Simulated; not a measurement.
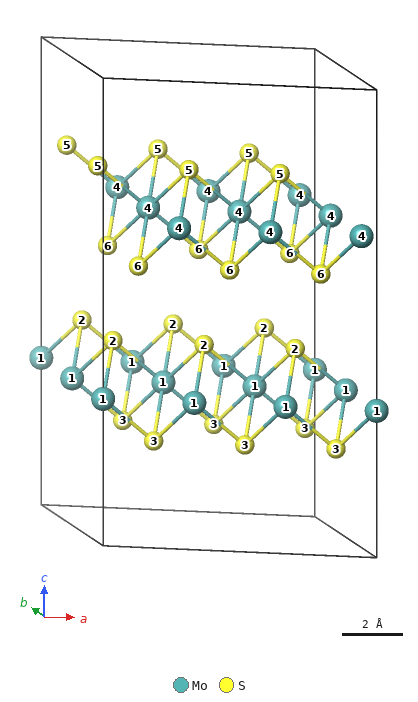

Figure 1. The input geometry (ball-and-stick view of the 3 × 2 repeat of the cell, with the vacuum cut short, seen slightly off an axis; atoms are numbered from 1 in the order of the input). An atom can appear more than once, as a periodic image. Near neighbours in the periodic cell (some may lie outside the picture): Mo has 6 S at 2.41 to 2.42 Å; S has 3 Mo at 2.41 to 2.42 Å.

**Run report: MoS2, single-point calculation**

MoS2 (slab, 6 atoms in the cell), computed with DFT, PBE, dispersion d3bj, plane waves, PAW, PAW set soft_1, no spin polarisation.

Figures and captions count atoms from 1; the log counts them from 0 in places.

Input:
```yaml
crystal:
  lattice:
    - [3.1348192811, 0.0, 0.0]
    - [-1.5674096405, 2.7148331337, 0.0]
    - [0.0, 0.0, 23.9379459626]
  atoms:
    - { symbol: Mo, position: [0.0, 0.0, 0.2551302615] }
    - { symbol: S, position: [0.3333333333, 0.6666666667, 0.3219160062] }
    - { symbol: S, position: [0.6666666667, 0.3333333333, 0.1879860539] }
    - { symbol: Mo, position: [-0.1666666667, 1.0, 0.5078670221] }
    - { symbol: S, position: [0.1666666667, 1.6666666667, 0.5750108155] }
    - { symbol: S, position: [0.5, 1.3333333333, 0.4410810738] }
kpoints:
  mp_grid: { grid: [12, 12, 1] }
hamiltonian:
  xc: pbe
  pseudopotentials: { kind: paw, paw: { folder: soft_1 } }
  dispersion: d3bj
scf:
  occupations: { method: gaussian, width: 0.1 }
output:
  forces: true
  eigenvalues: true
efield:
  axis: 3
  dipole_correction: true
  ramp_width: 0.04
accuracy: medium
```

Machine: 1 thread of Arm Neoverse V2, 24 GiB of memory available, shared host.

Launched with:
```bash
dft run input.yaml --threads 1 --pin off --max-ram 3072MiB --backend cpu --events-out ev --progress --plain --runs-dir out
```

What the program printed:
```
Engine: dft, aarch64-unknown-linux-gnu
Pseudopotentials: kind: paw
Pseudopotential: Mo, paw, valence charge 14, recommended cutoff 420 eV (normal), [file]
Pseudopotential: S, paw, valence charge 6, recommended cutoff 420 eV (normal), [file]
Functional definition: PBE
  parameter kappa = 0.804
  parameter beta = 0.06672455060314922
  exchange = pbe_x(kappa = kappa, mu = beta*pi^2/3)
  correlation = pbe_c(beta = beta)
Crystal: 6 atoms, lattice volume = 203.724 Å³
Basis set: ecut = 420 eV, 3957 PW (Γ), exchange–correlation on 48×48×324 points (8 copies of the dense FFT grid, shifted against one another)
Bands: 32, of which v1, the nominal top of the filled ones, is band 26 counted from 1 (25 counted from 0)
Symmetry: 1 space group operations
k-points: 74 of 144 (time reversal used)
Non-local potential: Mo, projectors of the file, l = 0: 3, l = 1: 2, l = 2: 2, l = 3: 1
Non-local potential: S, projectors of the file, l = 0: 2, l = 1: 2, l = 2: 1
PAW form: soft (Blöchl's): semilocal exchange-correlation on the pseudo side does not see the compensation charge
PAW one-centre angular grid: Mo, 590 points (default); XC on 64 Gauss nodes
PAW one-centre angular grid: S, 110 points (default); XC on 64 Gauss nodes
Initial density: superposition of atomic densities (neutral atoms: chi_scale 0, normalization atom)
Initial wavefunctions: pseudopotential atomic-orbital guess
Functional: x = pbe(κ = 0.804, μ = 0.2195149727645171), c = pbe(β = 0.06672455060314922)
SCF iter   1: F=—  HF=-13529.221880 eV  |F-HF|=—  |Δ(HF+E_count)|=         —  Δρ=6.54e-2  dr2=1.47e1  ethr=3.10e-3  p=0.000 e·Å  D=8.40e-7 V/Å  ΔV_dip=-0.00 eV  dr2_dipole=3.83e-8  V_vac-E_F(+/−)=5.42/5.42 eV  ⟨swp⟩=10.0  Hψ=14410  notcnv=0
efield: sawtooth ramp at fractional position 0.8615 (placed from the atoms, in the widest stretch of the axis that holds none; the zero of the levels goes with the place), width 0.0400; the density the first Hamiltonian is built on has a dipole p = 0.000 e·Å; the dipole correction subtracts the counter field D = 8.40e-7 V/Å, which shifts the + side's vacuum level by -0.00 eV against the − side's; the planar-averaged density in the ramp window peaks in size at 1.1e-6 e/Å³
preconditioner: auto → LDOS  [insulator: Δε(μ)=0.141 eV  Ē_g=8.329 eV  σ=0.100 eV  W_gap=0.67  n_scr=16 (ndim 8)  ℏωp=15.6 eV  f_vac=0.470  D(μ)=2.63/eV (n_scr^D=10)  ε∞_Penn≈4.5  β→1.0]
SCF iter   2: F=—  HF=-13527.134802 eV  |F-HF|=—  |Δ(HF+E_count)|=    2.09e0  Δρ=4.24e-2  dr2=4.53e0  ethr=3.10e-3  p=-0.001 e·Å  D=-6.98e-4 V/Å  ΔV_dip=0.02 eV  dr2_dipole=2.51e-5  V_vac-E_F(+/−)=4.82/4.80 eV  ⟨swp⟩=3.7  Hψ=6761  notcnv=0  defer=84
SCF iter   3: F=—  HF=-13526.258484 eV  |F-HF|=—  |Δ(HF+E_count)|=   8.76e-1  Δρ=9.12e-3  dr2=2.57e-1  ethr=3.10e-3  p=0.000 e·Å  D=3.54e-4 V/Å  ΔV_dip=-0.01 eV  dr2_dipole=1.26e-5  V_vac-E_F(+/−)=5.14/5.14 eV  ⟨swp⟩=3.0  Hψ=5362  notcnv=0  defer=78
SCF iter   4: F=—  HF=-13526.207504 eV  |F-HF|=—  |Δ(HF+E_count)|=   5.10e-2  Δρ=8.88e-4  dr2=9.43e-4  ethr=4.95e-4  p=-0.000 e·Å  D=-2.11e-4 V/Å  ΔV_dip=0.01 eV  dr2_dipole=3.70e-5  V_vac-E_F(+/−)=5.12/5.12 eV  ⟨swp⟩=2.8  Hψ=5050  notcnv=0  defer=78
SCF iter   5: F=—  HF=-13526.208364 eV  |F-HF|=—  |Δ(HF+E_count)|=   8.60e-4  Δρ=2.68e-4  dr2=1.44e-4  ethr=1.81e-6  p=0.000 e·Å  D=1.09e-4 V/Å  ΔV_dip=-0.00 eV  dr2_dipole=3.14e-6  V_vac-E_F(+/−)=5.09/5.10 eV  ⟨swp⟩=2.7  Hψ=4702  notcnv=0  defer=78
SCF iter   6: F=—  HF=-13526.208383 eV  |F-HF|=—  |Δ(HF+E_count)|=   1.89e-5  Δρ=7.05e-5  dr2=1.92e-5  ethr=2.78e-7  p=-0.000 e·Å  D=-4.69e-5 V/Å  ΔV_dip=0.00 eV  dr2_dipole=1.04e-6  V_vac-E_F(+/−)=5.10/5.10 eV  ⟨swp⟩=3.2  Hψ=5141  notcnv=0  defer=78
SCF iter   7: F=—  HF=-13526.208367 eV  |F-HF|=—  |Δ(HF+E_count)|=   1.62e-5  Δρ=1.61e-5  dr2=7.70e-7  ethr=3.69e-8  p=0.000 e·Å  D=2.70e-6 V/Å  ΔV_dip=-0.00 eV  dr2_dipole=6.75e-8  V_vac-E_F(+/−)=5.09/5.09 eV  ⟨swp⟩=2.2  Hψ=3459  notcnv=0  defer=78
SCF iter   8: F=-13526.208367 eV  HF=-13526.208367 eV  |F-HF|=1.56e-9  |Δ(HF+E_count)|=   2.72e-7  Δρ=5.16e-6  dr2=6.07e-8  ethr=1.92e-10  p=-0.000 e·Å  D=-7.97e-7 V/Å  ΔV_dip=0.00 eV  dr2_dipole=1.91e-9  V_vac-E_F(+/−)=5.09/5.09 eV  ⟨swp⟩=13.3  Hψ=13886  notcnv=0
SCF 1 converged in 8 iterations: F = -13526.208367 eV  dr2 = 6.07e-8
  greatest PAW one-centre occupation: 0.999 electrons in one spin orbital (limit 2), on the Mo atom at site 0 (counted from 0), in its partial waves of l = 0
SCF converged after 8 iterations
Free energy (F): -13526.208367 eV
Harris-Foulkes:  -13526.208367 eV  (|F-HF|=1.56e-9)
Internal energy: -13526.193122 eV  (E = F + TS)
E sigma→0 (E₀):  -13526.200745 eV
Entropy (-TS):   -0.015245 eV (-2.541 meV/atom)
Fermi energy:    3.432748 eV
Dipole field:    D = 0.000058 V/Å  (p = 0.000065 e·Å, saw-weighted, corrected)
Work function:   Φ+ = 5.0932 eV   Φ− = 5.0945 eV
Levels:          The Fermi level and band energies are counted from a zero that moves with the ramp; work functions are not
--- Per-component energies (eV) ---
  E_band       = -710.451792
  E_kinetic    = 1268.750959
  E_local      = -35616.898226  (includes V_loc(G=0)·N_el)
  E_nonlocal   = 434.545236
  E_hartree    = 17165.653971
  E_xc         = -708.422067
  E_vxc        = -770.871961  (∫ρ·V_xc dr)
  E_paw        = -8857.413415  (= ΣΔE_a)
  E_vpaw       = -357.294477  (= ΣTr[D̂ρ^β])
  E_aug_tail   = 0.000090  (compensation charges beyond the density's cutoff)
  E_efield     = 0.000000  (sawtooth field / dipole correction)
  E_vefield    = -0.000000  (∫n·V_field dr)
  E_ewald      = 12789.869644
  E_disp       = -2.279314  (pairwise vdW)
  E_smearing   = -0.015245  (= −TS)
  E_closure    = 0.000000  (closes the sum)
  Σ components = -13526.208367   (vs F -13526.208367, Δ=0.00e0)
--- Forces (eV/Å), atoms counted from 1 ---
  atom   1  Mo    -0.02500235     0.02853014    -0.00017120
  atom   2  S     -0.04769198     0.02909230     0.00006834
  atom   3  S      0.00638625    -0.00729126     0.00003459
  atom   4  Mo     0.02500165    -0.02852987    -0.00003484
  atom   5  S     -0.00638622     0.00729168     0.00006695
  atom   6  S      0.04769154    -0.02909230    -0.00005085
  max |Σ_I F_I| component: 8.70e-5 eV/Å
--- Band table (eV; the first three rows and the last of 74) ---
  k-point 0: bands = ["-58.3278", "-58.3278", "-32.4164", "-32.4163", "-32.2587", "-32.2587", "-32.2587", "-32.2587", "-11.7049", "-11.4795", "-10.5842", "-10.2927", "-3.4649", "-2.7980", "-0.3196", "-0.3076", "-0.3035", "-0.2970", "-0.2648", "0.9109", "2.0855", "2.5712", "2.5757", "2.5761", "2.5796", "2.9573", "3.2990", "3.3558", "3.3748", "3.4248", "6.5696", "6.6710"]
  k-point 1: bands = ["-58.3248", "-58.3248", "-32.4106", "-32.4105", "-32.2880", "-32.2880", "-32.2654", "-32.2654", "-11.5919", "-11.3659", "-10.5369", "-10.2558", "-3.3238", "-2.6560", "-0.9988", "-0.6844", "-0.2457", "-0.2382", "0.3363", "1.1344", "1.8312", "1.9417", "2.1851", "2.2025", "2.2164", "2.7947", "3.4957", "3.6890", "3.7157", "3.7356", "6.2602", "6.3794"]
  k-point 2: bands = ["-58.3165", "-58.3165", "-32.3951", "-32.3950", "-32.3671", "-32.3670", "-32.2836", "-32.2836", "-11.2690", "-11.0424", "-10.4010", "-10.1509", "-2.9465", "-2.2815", "-1.6145", "-1.2521", "-0.1269", "-0.1135", "0.3995", "0.4993", "0.8761", "1.4819", "1.7190", "1.7447", "2.1070", "2.5728", "3.6010", "3.9909", "4.1004", "4.1398", "5.8056", "6.0275"]
  k-point 73: bands = ["-58.2824", "-58.2824", "-32.6832", "-32.6832", "-32.3573", "-32.3573", "-32.3295", "-32.3294", "-9.9391", "-9.9172", "-9.1473", "-9.1286", "-3.7028", "-3.6592", "-2.1887", "-1.9706", "-1.5759", "-1.3503", "-0.5846", "-0.5348", "0.4144", "0.6517", "1.0972", "1.2973", "1.8569", "1.9971", "4.7286", "4.7289", "5.3255", "5.3591", "6.7016", "6.9560"]
```

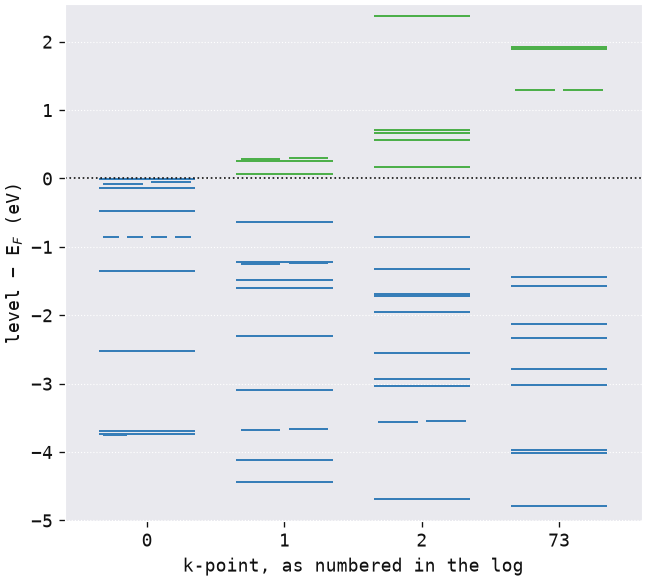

Figure 2. Kohn–Sham levels near the Fermi level (dotted) at the few k-points that the log prints; levels within 0.02 eV of each other stand side by side. The system is metallic on the full mesh.

Results in brief:

| quantity | value |
| --- | --- |
| outcome | converged |
| electrons treated | 52 |
| free energy | −13526.2084 eV |
| Fermi energy | 3.433 eV |
| gap on the k-point mesh | none (metallic) |
| largest force (length of the vector) | 0.056 eV/Å |
| wall time | 38 s |
| peak memory | 0.59 GiB |

Notes:

Settings chosen away from the usual ones: accuracy set to medium; basis.ecutwfc removed.
